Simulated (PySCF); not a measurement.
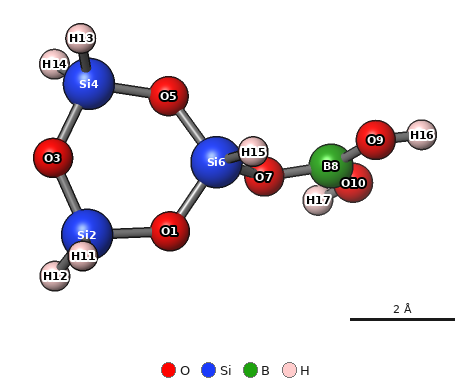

Figure 1. The structure as given in the input (ball-and-stick view, seen at a tilt; atoms are numbered from 1 in the order of the input). Bond lengths as drawn: B–O 1.34 to 1.37 Å, H–O 0.96 Å, H–Si 1.44 to 1.47 Å and O–Si 1.59 to 1.66 Å.

Geometry relaxation of BSi₃H₇O₆

- system: BSi₃H₇O₆
- method: PBE0-D3(BJ)/def2-SVP geometry optimisation, gas phase (PySCF 2.14.0)

### Input file
```
{"job": {"xc": "PBE0", "basis": "def2-SVP", "d3": "d3bj", "grid": 2, "kind": "geom", "shake": 0.01}, "charge": 0, "multiplicity": 1}
O     -0.958747    -1.236516     0.097462
Si    -2.585833    -0.964888     0.000040
O     -2.893703     0.633535     0.077677
Si    -1.824887     1.905144     0.144657
O     -0.336233     1.343251     0.233191
Si     0.178260    -0.157565     0.509230
O      1.406621    -0.457817    -0.492288
B      2.753678    -0.532518    -0.403673
O      3.346471    -0.403204     0.822291
O      3.489638    -0.763128    -1.497154
H     -3.201936    -1.546771     1.193513
H     -2.979702    -1.421030    -1.308495
H     -2.188186     2.611651     1.377727
H     -1.967851     2.619665    -1.107927
H      0.461853    -0.324859     1.925851
H      4.302161    -0.473428     0.765292
H      2.988885    -0.831721    -2.317306
```

The first line tells a small driver script what to run in PySCF; the rest is the geometry in Å.

Hardware: 1 CPU thread, shared host.

Command:
```bash
OMP_NUM_THREADS=1 python <driver script> task.json out
```

### Log
```
step   0  E = -1347.84841601  max force = 0.046718
step   1  E = -1347.86356047  max force = 0.006828
step   2  E = -1347.86405324  max force = 0.002027
step   3  E = -1347.86426939  max force = 0.001883
step   4  E = -1347.86444910  max force = 0.002641
step   5  E = -1347.86475794  max force = 0.003377
step   6  E = -1347.86506282  max force = 0.003239
step   7  E = -1347.86524284  max force = 0.002170
step   8  E = -1347.86535346  max force = 0.001778
step   9  E = -1347.86543100  max force = 0.001331
step  10  E = -1347.86550053  max force = 0.001637
step  11  E = -1347.86553616  max force = 0.001186
step  12  E = -1347.86555357  max force = 0.000648
step  13  E = -1347.86556245  max force = 0.000346
optimisation converged
```

### Trajectory as extended XYZ (Å, eV, eV/Å), 14 frames, from step=0 to step=13
```
17
Properties=species:S:1:pos:R:3:forces:R:3 step=0 energy=-36676.82354
O    -0.9587   -1.2365    0.0975   -0.6031  -0.3625  -0.1656
Si   -2.5858   -0.9649    0.0000   -0.0272  -0.5088   0.3155
O    -2.8937    0.6335    0.0777    0.0765   0.7416   0.0141
Si   -1.8249    1.9051    0.1447   -2.4023   0.6288   0.0591
O    -0.3362    1.3433    0.2332    1.4631   0.5167  -0.0490
Si    0.1783   -0.1576    0.5092    0.9342  -1.0553   0.7782
O     1.4066   -0.4578   -0.4923    0.2890   0.0049  -0.5712
B     2.7537   -0.5325   -0.4037    0.1035  -0.0212   0.9419
O     3.3465   -0.4032    0.8223   -0.1214   0.0483  -0.2327
O     3.4896   -0.7631   -1.4971    0.8222  -0.1334  -0.9117
H    -3.2019   -1.5468    1.1935   -0.3652  -0.4666   0.1427
H    -2.9797   -1.4210   -1.3085   -0.5105  -0.5642  -0.6749
H    -2.1882    2.6117    1.3777    0.0367   0.4940   0.1908
H    -1.9679    2.6197   -1.1079   -0.0588   0.6624  -0.4797
H     0.4618   -0.3249    1.9259    0.3147   0.0155   0.4336
H     4.3022   -0.4734    0.7653    0.1044  -0.0182  -0.0129
H     2.9889   -0.8317   -2.3173   -0.0558   0.0179   0.2217
17
Properties=species:S:1:pos:R:3:forces:R:3 step=1 energy=-36677.23565
O    -1.0103   -1.2326    0.1083   -0.0924   0.0874   0.0890
Si   -2.6603   -0.9997   -0.0031    0.3412   0.3278   0.1159
O    -2.9309    0.6439    0.0750    0.0716  -0.0089  -0.0091
Si   -1.8976    1.9538    0.1425   -0.2669  -0.3511   0.0113
O    -0.3602    1.3430    0.2397    0.1933   0.0413   0.0993
Si    0.2085   -0.1856    0.5221   -0.1748  -0.1348  -0.1791
O     1.4700   -0.4779   -0.4881   -0.0206   0.0362  -0.0180
B     2.8340   -0.5433   -0.3913   -0.0041  -0.0841  -0.0440
O     3.4354   -0.3997    0.8180   -0.0052   0.0434   0.0298
O     3.5870   -0.7688   -1.5044    0.0890   0.0428   0.0767
H    -3.3251   -1.6434    1.1569   -0.0710  -0.0693  -0.0402
H    -3.1160   -1.5130   -1.3099   -0.1143  -0.1161  -0.0953
H    -2.2168    2.7348    1.3633    0.0149   0.0864  -0.0157
H    -2.0261    2.7424   -1.1015   -0.0059   0.1315  -0.0562
H     0.5540   -0.3513    1.9420    0.1186  -0.0122   0.0640
H     4.3928   -0.4620    0.7496    0.0058  -0.0097  -0.0101
H     3.0525   -0.8410   -2.2992   -0.0791  -0.0107  -0.0184
17
Properties=species:S:1:pos:R:3:forces:R:3 step=2 energy=-36677.24906
O    -1.0171   -1.2364    0.1153   -0.0581   0.0608   0.0905
Si   -2.6614   -0.9933   -0.0060    0.1043   0.0628  -0.0156
O    -2.9300    0.6474    0.0707    0.0423   0.0066  -0.0147
Si   -1.8919    1.9475    0.1498   -0.0988  -0.0761  -0.0388
O    -0.3519    1.3351    0.2556    0.0621   0.0045   0.0946
Si    0.2091   -0.1995    0.5235   -0.0277  -0.0332  -0.0382
O     1.4642   -0.4886   -0.4948   -0.0112  -0.0387  -0.0851
B     2.8286   -0.5456   -0.3958   -0.0067   0.0619   0.0232
O     3.4255   -0.3629    0.8110    0.0127  -0.0067   0.0162
O     3.5861   -0.7748   -1.5040    0.0236  -0.0142   0.0100
H    -3.3483   -1.6444    1.1390   -0.0212  -0.0255  -0.0236
H    -3.1252   -1.5195   -1.3143   -0.0278  -0.0199   0.0101
H    -2.2088    2.7394    1.3662    0.0039   0.0255  -0.0133
H    -2.0043    2.7603   -1.0877   -0.0087   0.0186   0.0105
H     0.5891   -0.3735    1.9388    0.0301  -0.0135  -0.0197
H     4.3837   -0.4180    0.7445    0.0037  -0.0059  -0.0009
H     3.0433   -0.8735   -2.2917   -0.0225  -0.0070  -0.0051
17
Properties=species:S:1:pos:R:3:forces:R:3 step=3 energy=-36677.25494
O    -1.0201   -1.2329    0.1321   -0.0183   0.0146   0.0859
Si   -2.6585   -0.9873   -0.0133   -0.0594  -0.0968  -0.0745
O    -2.9269    0.6511    0.0586    0.0020   0.0094  -0.0166
Si   -1.8892    1.9456    0.1612    0.0406   0.0878  -0.0443
O    -0.3467    1.3348    0.2885   -0.0418  -0.0159   0.0892
Si    0.2131   -0.2049    0.5337    0.0484   0.0435   0.0063
O     1.4566   -0.4886   -0.5011    0.0069  -0.0076  -0.0692
B     2.8219   -0.5330   -0.4027    0.0252  -0.0375   0.0496
O     3.4271   -0.3245    0.7966   -0.0305   0.0223  -0.0045
O     3.5743   -0.7973   -1.5063   -0.0083   0.0009  -0.0471
H    -3.3731   -1.6455    1.1115    0.0162   0.0063   0.0044
H    -3.1145   -1.5240   -1.3236    0.0205   0.0337   0.0297
H    -2.2215    2.7419    1.3713    0.0039  -0.0149   0.0018
H    -1.9814    2.7769   -1.0682   -0.0052  -0.0376   0.0158
H     0.6247   -0.3959    1.9386   -0.0134  -0.0092  -0.0277
H     4.3845   -0.3885    0.7255   -0.0058  -0.0003  -0.0041
H     3.0203   -0.9281   -2.2825    0.0191   0.0015   0.0053
17
Properties=species:S:1:pos:R:3:forces:R:3 step=4 energy=-36677.25983
O    -1.0263   -1.2322    0.1584    0.0066  -0.0352   0.0786
Si   -2.6579   -0.9809   -0.0214   -0.1240  -0.1358  -0.0818
O    -2.9171    0.6584    0.0423   -0.0315   0.0091  -0.0194
Si   -1.8764    1.9455    0.1757    0.1190   0.1310  -0.0276
O    -0.3370    1.3287    0.3344   -0.0984  -0.0167   0.0761
Si    0.2188   -0.2170    0.5506    0.0865   0.0748  -0.0083
O     1.4434   -0.4993   -0.5096   -0.0129  -0.0366  -0.1038
B     2.8099   -0.5319   -0.4179   -0.0262   0.0421   0.0587
O     3.4082   -0.2696    0.7743    0.0468  -0.0125  -0.0292
O     3.5630   -0.8223   -1.5152   -0.0496  -0.0157  -0.0004
H    -3.4034   -1.6383    1.0838    0.0328   0.0210   0.0232
H    -3.0957   -1.5218   -1.3363    0.0368   0.0511   0.0154
H    -2.2301    2.7411    1.3802    0.0053  -0.0312   0.0125
H    -1.9394    2.7885   -1.0474   -0.0018  -0.0512   0.0012
H     0.6590   -0.4309    1.9426   -0.0280  -0.0050  -0.0138
H     4.3662   -0.3278    0.7075    0.0066   0.0047   0.0121
H     3.0055   -0.9905   -2.2820    0.0320   0.0062   0.0068
17
Properties=species:S:1:pos:R:3:forces:R:3 step=5 energy=-36677.26823
O    -1.0435   -1.2346    0.2209    0.0500  -0.1235   0.0713
Si   -2.6578   -0.9694   -0.0461   -0.1654  -0.0984  -0.0700
O    -2.8924    0.6743   -0.0047   -0.0671   0.0071  -0.0269
Si   -1.8460    1.9459    0.2023    0.1736   0.1167   0.0107
O    -0.3230    1.3099    0.4430   -0.1265   0.0026   0.0435
Si    0.2244   -0.2451    0.5992    0.0673   0.0972  -0.0561
O     1.4108   -0.5205   -0.5111    0.0122  -0.0315   0.0628
B     2.7796   -0.5211   -0.4346    0.0315   0.1029  -0.0675
O     3.4033   -0.1536    0.7167   -0.0405  -0.0370  -0.0043
O     3.5170   -0.8727   -1.5249   -0.0330  -0.0474  -0.0083
H    -3.4700   -1.6146    1.0186    0.0436   0.0300   0.0384
H    -3.0407   -1.5134   -1.3760    0.0461   0.0553  -0.0078
H    -2.2543    2.7356    1.3932    0.0047  -0.0388   0.0184
H    -1.8332    2.8036   -1.0113    0.0018  -0.0511  -0.0172
H     0.7093   -0.5069    1.9662   -0.0242   0.0012   0.0081
H     4.3605   -0.2028    0.6307   -0.0119   0.0042   0.0008
H     2.9467   -1.1147   -2.2620    0.0377   0.0107   0.0042
17
Properties=species:S:1:pos:R:3:forces:R:3 step=6 energy=-36677.27653
O    -1.0624   -1.2476    0.2883    0.0505  -0.1666   0.0471
Si   -2.6559   -0.9604   -0.0667   -0.0959   0.0325  -0.0312
O    -2.8582    0.6899   -0.0516   -0.0609  -0.0082  -0.0249
Si   -1.8049    1.9438    0.2273    0.1196   0.0153   0.0279
O    -0.3109    1.2802    0.5523   -0.0727   0.0511   0.0215
Si    0.2285   -0.2807    0.6464    0.0373   0.0638  -0.0947
O     1.3721   -0.5428   -0.5163    0.0003  -0.0221   0.0609
B     2.7418   -0.4969   -0.4668   -0.0402  -0.0076  -0.0366
O     3.3580   -0.0371    0.6544    0.0417  -0.0064  -0.0193
O     3.4798   -0.9135   -1.5343   -0.0339   0.0209   0.0346
H    -3.5274   -1.5801    0.9653    0.0278   0.0167   0.0245
H    -2.9782   -1.5024   -1.4120    0.0268   0.0296  -0.0175
H    -2.2654    2.7260    1.4035    0.0005  -0.0167   0.0077
H    -1.7105    2.8036   -0.9801   -0.0017  -0.0214  -0.0181
H     0.7547   -0.5862    1.9876   -0.0125   0.0007   0.0102
H     4.3160   -0.0689    0.5694    0.0002   0.0110   0.0120
H     2.9135   -1.2271   -2.2466    0.0133   0.0074  -0.0041
17
Properties=species:S:1:pos:R:3:forces:R:3 step=7 energy=-36677.28143
O    -1.0814   -1.2724    0.3363    0.0292  -0.1009   0.0142
Si   -2.6565   -0.9542   -0.0811   -0.0058   0.1116   0.0063
O    -2.8294    0.7011   -0.0872   -0.0245  -0.0325  -0.0053
Si   -1.7667    1.9382    0.2379    0.0172  -0.0489   0.0040
O    -0.3026    1.2480    0.6231   -0.0050   0.0516   0.0280
Si    0.2233   -0.3181    0.6840   -0.0050   0.0204  -0.0857
O     1.3453   -0.5730   -0.5026    0.0022  -0.0479   0.0923
B     2.7134   -0.4859   -0.4771   -0.0195   0.0344  -0.0643
O     3.3337    0.0372    0.6138    0.0156  -0.0141   0.0053
O     3.4478   -0.9155   -1.5414   -0.0034   0.0121   0.0248
H    -3.5681   -1.5460    0.9314    0.0025  -0.0039   0.0018
H    -2.9348   -1.4907   -1.4370   -0.0001  -0.0042  -0.0192
H    -2.2609    2.7219    1.3986    0.0007   0.0085  -0.0020
H    -1.6112    2.7877   -0.9696   -0.0020   0.0135  -0.0098
H     0.7633   -0.6461    2.0137    0.0068  -0.0045   0.0109
H     4.2907    0.0362    0.5145   -0.0026   0.0039   0.0027
H     2.8849   -1.2689   -2.2370   -0.0063   0.0011  -0.0043
17
Properties=species:S:1:pos:R:3:forces:R:3 step=8 energy=-36677.28444
O    -1.0999   -1.3014    0.3859    0.0011  -0.0112  -0.0133
Si   -2.6520   -0.9482   -0.0961    0.0426   0.0914   0.0195
O    -2.7957    0.7097   -0.1241    0.0115  -0.0339   0.0161
Si   -1.7258    1.9293    0.2463   -0.0509  -0.0479  -0.0281
O    -0.2949    1.2134    0.6946    0.0362   0.0295   0.0337
Si    0.2162   -0.3583    0.7264   -0.0204  -0.0098  -0.0456
O     1.3191   -0.6081   -0.4789    0.0043  -0.0516   0.0738
B     2.6827   -0.4698   -0.4871   -0.0025   0.0227  -0.0360
O     3.3063    0.1048    0.5757   -0.0045  -0.0053   0.0094
O     3.4106   -0.9039   -1.5532    0.0138   0.0160  -0.0035
H    -3.6068   -1.5134    0.8911   -0.0136  -0.0128  -0.0145
H    -2.8862   -1.4841   -1.4607   -0.0138  -0.0188  -0.0065
H    -2.2535    2.7223    1.3855    0.0002   0.0167  -0.0066
H    -1.5072    2.7694   -0.9586   -0.0021   0.0225   0.0050
H     0.7686   -0.7065    2.0461    0.0096  -0.0042   0.0004
H     4.2603    0.1393    0.4567    0.0010  -0.0015  -0.0031
H     2.8490   -1.2947   -2.2295   -0.0124  -0.0017  -0.0007
17
Properties=species:S:1:pos:R:3:forces:R:3 step=9 energy=-36677.28655
O    -1.1139   -1.3252    0.4296   -0.0216   0.0489  -0.0232
Si   -2.6433   -0.9465   -0.1085    0.0482   0.0226   0.0161
O    -2.7638    0.7117   -0.1563    0.0316  -0.0119   0.0263
Si   -1.6921    1.9190    0.2492   -0.0684  -0.0208  -0.0385
O    -0.2896    1.1856    0.7532    0.0491   0.0037   0.0254
Si    0.2096   -0.3909    0.7680   -0.0223  -0.0174  -0.0112
O     1.3002   -0.6413   -0.4477    0.0107  -0.0464   0.0434
B     2.6573   -0.4566   -0.4920    0.0051   0.0256  -0.0130
O     3.2872    0.1496    0.5495   -0.0142  -0.0048   0.0115
O     3.3729   -0.8771   -1.5713    0.0152   0.0107  -0.0198
H    -3.6376   -1.4906    0.8512   -0.0154  -0.0112  -0.0177
H    -2.8395   -1.4887   -1.4773   -0.0152  -0.0174   0.0037
H    -2.2489    2.7253    1.3651   -0.0006   0.0115  -0.0053
H    -1.4208    2.7520   -0.9505   -0.0012   0.0142   0.0102
H     0.7691   -0.7513    2.0816    0.0055  -0.0024  -0.0046
H     4.2359    0.2171    0.4064    0.0024  -0.0033  -0.0050
H     2.8081   -1.2924   -2.2301   -0.0089  -0.0017   0.0017
17
Properties=species:S:1:pos:R:3:forces:R:3 step=10 energy=-36677.28844
O    -1.1236   -1.3443    0.4676   -0.0277   0.0842  -0.0192
Si   -2.6327   -0.9512   -0.1172    0.0263  -0.0578   0.0027
O    -2.7355    0.7062   -0.1841    0.0347   0.0184   0.0236
Si   -1.6660    1.9073    0.2435   -0.0484   0.0133  -0.0249
O    -0.2855    1.1655    0.7956    0.0352  -0.0228   0.0069
Si    0.2037   -0.4155    0.8077   -0.0149  -0.0080   0.0190
O     1.2903   -0.6720   -0.4088    0.0116  -0.0347  -0.0012
B     2.6390   -0.4451   -0.4904    0.0050   0.0232   0.0110
O     3.2807    0.1646    0.5416   -0.0112  -0.0022   0.0082
O     3.3340   -0.8288   -1.5964    0.0076   0.0029  -0.0221
H    -3.6610   -1.4783    0.8160   -0.0079  -0.0042  -0.0109
H    -2.7976   -1.5058   -1.4860   -0.0084  -0.0062   0.0092
H    -2.2472    2.7300    1.3348   -0.0013  -0.0001  -0.0013
H    -1.3537    2.7322   -0.9525    0.0008  -0.0018   0.0071
H     0.7627   -0.7778    2.1212   -0.0032  -0.0030  -0.0070
H     4.2223    0.2637    0.3714    0.0021  -0.0016  -0.0037
H     2.7607   -1.2509   -2.2437   -0.0005   0.0002   0.0026
17
Properties=species:S:1:pos:R:3:forces:R:3 step=11 energy=-36677.28941
O    -1.1307   -1.3526    0.4903   -0.0115   0.0493  -0.0102
Si   -2.6266   -0.9571   -0.1231    0.0022  -0.0610  -0.0045
O    -2.7159    0.7003   -0.2011    0.0164   0.0248   0.0102
Si   -1.6488    1.8983    0.2389   -0.0183   0.0152  -0.0038
O    -0.2817    1.1521    0.8210    0.0157  -0.0134  -0.0073
Si    0.2009   -0.4313    0.8319   -0.0072   0.0088   0.0226
O     1.2855   -0.6923   -0.3855    0.0072  -0.0282  -0.0160
B     2.6273   -0.4358   -0.4882    0.0008   0.0219   0.0113
O     3.2741    0.1762    0.5392   -0.0037  -0.0035   0.0020
O     3.3099   -0.7922   -1.6114    0.0004  -0.0022  -0.0098
H    -3.6764   -1.4735    0.7921    0.0001   0.0013  -0.0018
H    -2.7735   -1.5217   -1.4901   -0.0002   0.0032   0.0060
H    -2.2447    2.7313    1.3143   -0.0016  -0.0057   0.0016
H    -1.3106    2.7171   -0.9542    0.0017  -0.0088   0.0012
H     0.7590   -0.7964    2.1446   -0.0063  -0.0051  -0.0026
H     4.2100    0.2972    0.3528    0.0004   0.0011  -0.0003
H     2.7329   -1.2199   -2.2517    0.0039   0.0023   0.0015
17
Properties=species:S:1:pos:R:3:forces:R:3 step=12 energy=-36677.28988
O    -1.1309   -1.3536    0.4900    0.0029   0.0153   0.0000
Si   -2.6268   -0.9635   -0.1239   -0.0080  -0.0333  -0.0053
O    -2.7148    0.6943   -0.2017   -0.0035   0.0144   0.0001
Si   -1.6481    1.8935    0.2339    0.0058   0.0091   0.0078
O    -0.2792    1.1499    0.8175   -0.0019  -0.0081  -0.0111
Si    0.2006   -0.4344    0.8350   -0.0005   0.0174   0.0141
O     1.2897   -0.7001   -0.3775    0.0028  -0.0217  -0.0191
B     2.6289   -0.4316   -0.4838   -0.0034   0.0136   0.0079
O     3.2759    0.1719    0.5485    0.0039   0.0000  -0.0019
O     3.3084   -0.7683   -1.6152   -0.0037  -0.0019   0.0025
H    -3.6779   -1.4797    0.7899    0.0033   0.0022   0.0028
H    -2.7742   -1.5300   -1.4897    0.0039   0.0048   0.0003
H    -2.2440    2.7295    1.3070   -0.0010  -0.0053   0.0020
H    -1.3101    2.7087   -0.9615    0.0017  -0.0063  -0.0018
H     0.7523   -0.7976    2.1509   -0.0050  -0.0046  -0.0003
H     4.2098    0.3030    0.3584   -0.0009   0.0022   0.0018
H     2.7310   -1.1922   -2.2577    0.0036   0.0024   0.0001
17
Properties=species:S:1:pos:R:3:forces:R:3 step=13 energy=-36677.29012
O    -1.1315   -1.3557    0.4875    0.0078  -0.0156   0.0013
Si   -2.6277   -0.9686   -0.1257   -0.0073   0.0032  -0.0021
O    -2.7147    0.6899   -0.2008   -0.0147   0.0012  -0.0041
Si   -1.6469    1.8888    0.2328    0.0146  -0.0025   0.0103
O    -0.2770    1.1453    0.8150   -0.0064   0.0015  -0.0109
Si    0.2009   -0.4393    0.8347    0.0025   0.0178   0.0084
O     1.2924   -0.7078   -0.3755   -0.0017  -0.0156  -0.0126
B     2.6289   -0.4259   -0.4815   -0.0020   0.0083   0.0025
O     3.2700    0.1821    0.5518    0.0043   0.0011  -0.0024
O     3.3117   -0.7543   -1.6134   -0.0025  -0.0002   0.0079
H    -3.6785   -1.4856    0.7878    0.0031   0.0010   0.0030
H    -2.7755   -1.5332   -1.4920    0.0044   0.0025  -0.0028
H    -2.2412    2.7250    1.3066   -0.0011  -0.0021   0.0008
H    -1.3092    2.7021   -0.9639    0.0003  -0.0012  -0.0019
H     0.7481   -0.8040    2.1519   -0.0013  -0.0028   0.0015
H     4.2024    0.3234    0.3616   -0.0010   0.0021   0.0022
H     2.7386   -1.1825   -2.2568    0.0010   0.0013  -0.0011
```

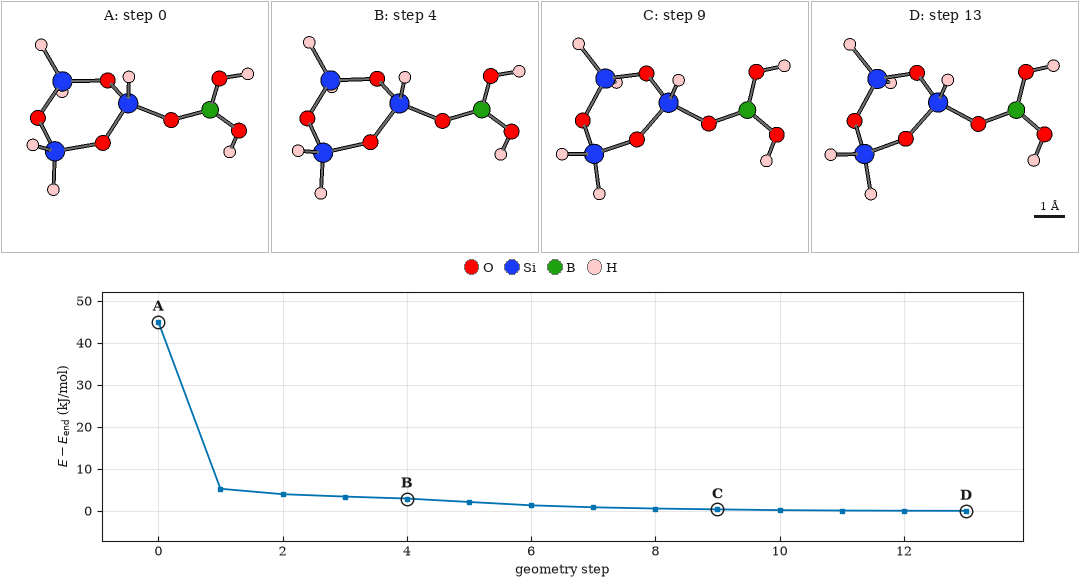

Figure 2. Frames of the relaxation (ball-and-stick view, seen at a tilt) above the curves, on which the letters mark them (steps are counted from 0).

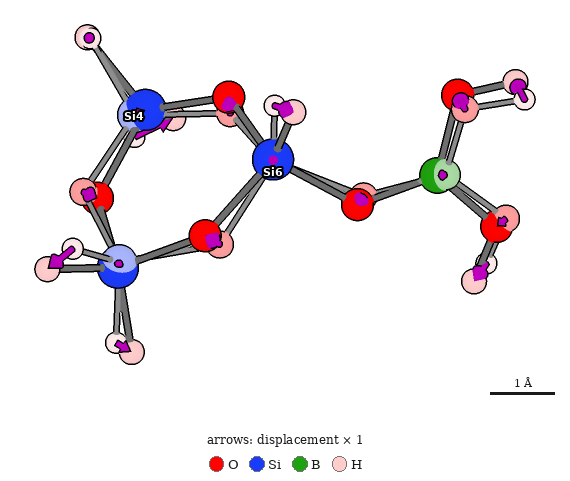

Figure 3. Start (faint) and end (solid) with the displacements as pink arrows, at true length (ball-and-stick view, seen at a tilt). The two geometries are laid on each other by the best rigid fit. H16 moves most after the best rigid fit: 0.89 Å. Largest moves by element: H 0.89 Å, O 0.64 Å, Si 0.43 Å, B 0.17 Å. Among the contacts that change: Si4–O5 1.594 → 1.664 Å, Si2–H12 1.441 → 1.486 Å, O5–Si6 1.610 → 1.655 Å, Si6–O7 1.613 → 1.652 Å. Among the angles that change: H11–Si2–H12 120.0° → 111.3°, H13–Si4–H14 117.7° → 111.4°, Si2–O1–Si6 126.6° → 132.3°. After 13 geometry steps the energy has fallen by 45.0 kJ/mol. Largest force component: 2.4 eV/Å at the start, 0.018 eV/Å at the end. (Atoms are counted from 1 in the order of the input.)

### Summary

```csv
quantity,value
outcome,converged
total energy,−1347.865562 hartree
dipole moment,0.99 D
point group,C1
wall time,7.1 min
peak memory,1.1 GiB
```

Hardware used: one thread of Arm Neoverse V1. The machine was shared with other jobs.
